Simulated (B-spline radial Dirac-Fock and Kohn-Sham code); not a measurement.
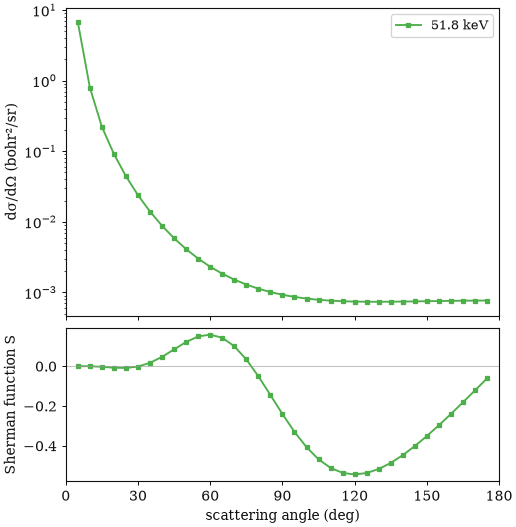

Differential cross section for elastic electron scattering and the Sherman function against angle at 51.8 keV, computed at the marked angles. System: neutral fermium. Level of theory: Dirac partial waves in the static Dirac–Fock field with Furness–McCarthy exchange, no polarisation or absorption; calculated with a radial B-spline solver.

Question: What does this calculation give for the integrated and first transport cross sections at 51.8 keV, and for the share scattered backwards?

Answer: 1.55 and 0.0205 bohr²; 0.31 % goes into the backward hemisphere.
